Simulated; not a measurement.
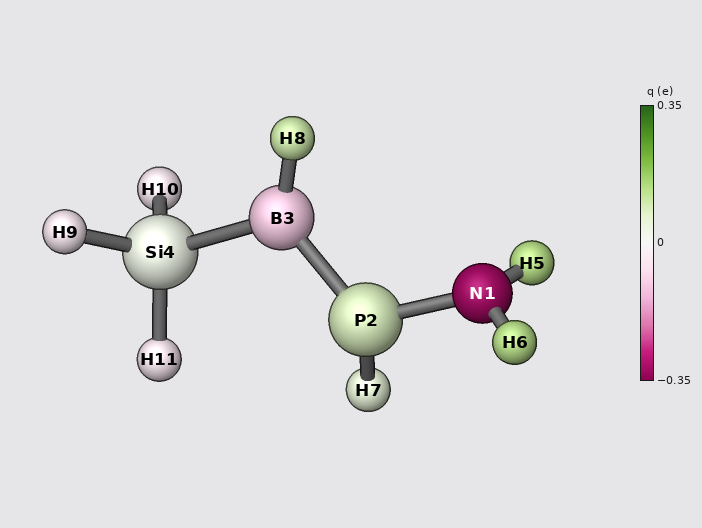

Atoms are coloured by their Mulliken charges. The computed structure is the end point of a PBE0-D4/def2-TZVP optimisation. Method: RKS ωB97M-V/def2-TZVPP.

List the Mulliken charges.

```json
{"atom": "N1", "value (e)": "−0.32"}
{"atom": "P2", "value (e)": "0.08"}
{"atom": "B3", "value (e)": "−0.10"}
{"atom": "Si4", "value (e)": "0.03"}
{"atom": "H5", "value (e)": "0.14"}
{"atom": "H6", "value (e)": "0.13"}
{"atom": "H7", "value (e)": "0.05"}
{"atom": "H8", "value (e)": "0.10"}
{"atom": "H9", "value (e)": "−0.03"}
{"atom": "H10", "value (e)": "−0.04"}
{"atom": "H11", "value (e)": "−0.04"}
```

Mulliken values depend strongly on the basis set and can even reverse the polarity of a bond.

The wB97M-V/def2-TZVPP single point behind this (11 atoms in its input) took 18 s of wall time on 2 threads of Arm Neoverse V1. The host was shared, so the time is rough. The program was a development build.
